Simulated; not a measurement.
## Electronic structure of CH3BClIn (SMILES C[B](Cl)[In]) in real space

Input file:

```
basis:
  gaussian: {orbitals: def2-TZVPD}
crystal:
  periodic: [false, false, false]
  atoms:
    - {symbol: C, position_ang: [-1.311738, 1.456502, 1.321299]}
    - {symbol: B, position_ang: [-2.485881, 0.508034, 1.728477]}
    - {symbol: Cl, position_ang: [-2.674502, -1.000055, 0.743017]}
    - {symbol: In, position_ang: [-4.239723, 0.272910, 3.431825]}
    - {symbol: H, position_ang: [-0.448352, 1.142067, 1.944493]}
    - {symbol: H, position_ang: [-1.499052, 2.510853, 1.580193]}
    - {symbol: H, position_ang: [-0.993320, 1.378041, 0.267689]}
output: {forces: true, orbitals: {seedname: orbitals}}
hamiltonian: {xc: {name: PBE0}}
```

Launched as:

```sh
dft run input.yaml --threads 1 --pin off --max-ram 2610MiB --events-out events.jsonl --progress --plain --runs-dir runs
```

Geometry: B3LYP-D3(BJ)/def2-SVP; core potentials replace the inner electrons of In.

All numbers below come from isolated molecule in a Gaussian basis; Kohn-Sham density functional theory, functional PBE0.

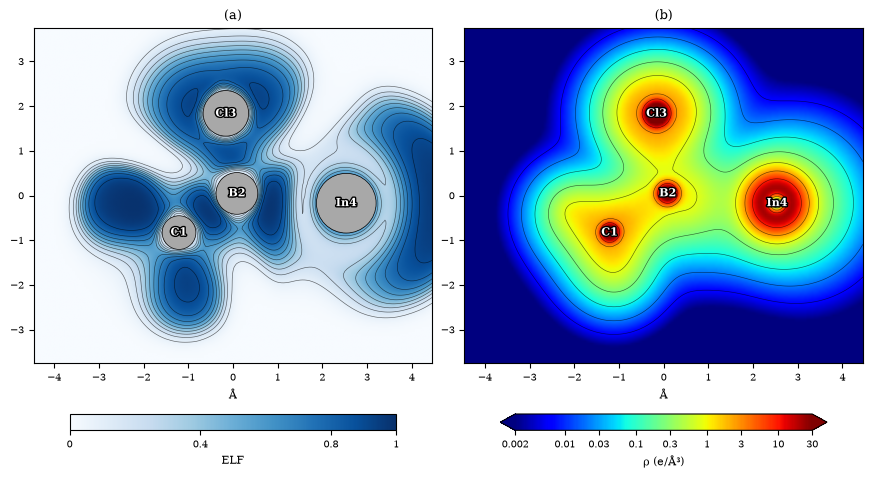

Figure 1. (a) electron localisation function; (b) electron density on the plane of atoms C1, B2 and In4. Grey discs cover the atomic cores in the ELF map.

Read the bonding off the picture.

- The section cuts through C, B, Cl and In sites.
- C–B (1.56 Å): ρ at the midpoint is about 1.4 e/Å³; the ELF peaks at about 0.95 between the atoms; localised, covalent bonding.
- B–Cl (1.81 Å): the density is about 1.2 e/Å³ at the midpoint; the ELF peaks at about 0.90 between the atoms, as expected for a shared but strongly polarised pair.
- In–B (2.46 Å): ρ is about 0.45 e/Å³ halfway; the ELF peaks at about 1 in the valence shell of B, 0.8 Å from its nucleus, and drops to about 0.20 between the two atoms.
- The ELF also peaks beside Cl3, away from the bonds: lone-pair regions.

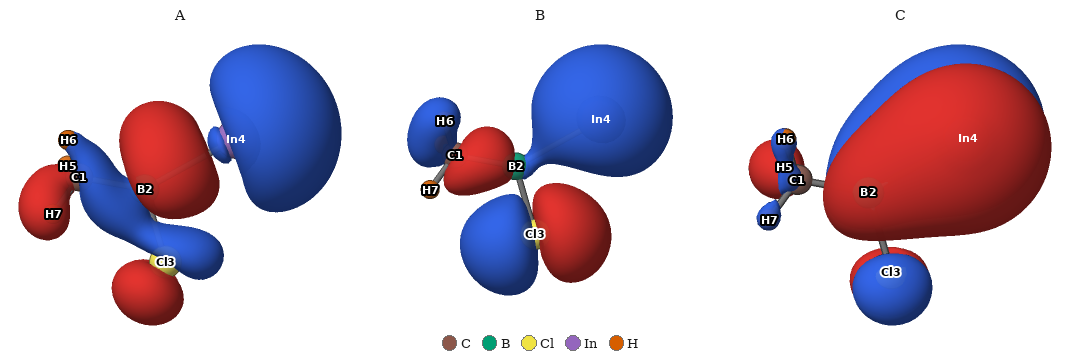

Figure 2. Three frontier orbitals at ±0.06 Å⁻³ᐟ² (red and blue are the two phases), in no order.

Which picture is the HOMO−1, the HOMO and the LUMO?

B is the HOMO−1 (−8.46 eV). It lies mainly on Cl3 (about 55 %), In4 (about 30 %) and C1 (about 5 %). A is the HOMO (−5.12 eV). Its weight (Hirshfeld) is mainly on In4 (about 55 %), B2 (about 30 %) and Cl3 (about 10 %). C is the LUMO (−2.23 eV). By Hirshfeld shares it lies mainly on In4 (about 65 %), B2 (about 25 %) and Cl3 (about 5 %).

What is the HOMO–LUMO gap?

2.89 eV between the orbital energies.

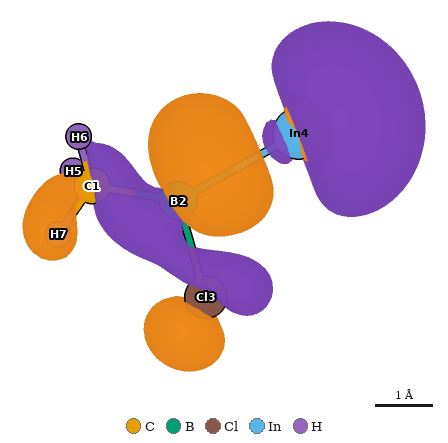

Figure 3. The HOMO at ±0.08 Å⁻³ᐟ² (orange and purple are the two phases), seen across its widest extent.

Describe this orbital and give its energy.

It lies mainly on In4 (about 55 %), B2 (about 30 %) and Cl3 (about 10 %). Its energy is −5.12 eV.

Run time: the run behind this (7 atoms in its input) took 13 s (wall time) on one thread of Arm Neoverse V1. The host was shared, so the time is rough. The program was a development build.
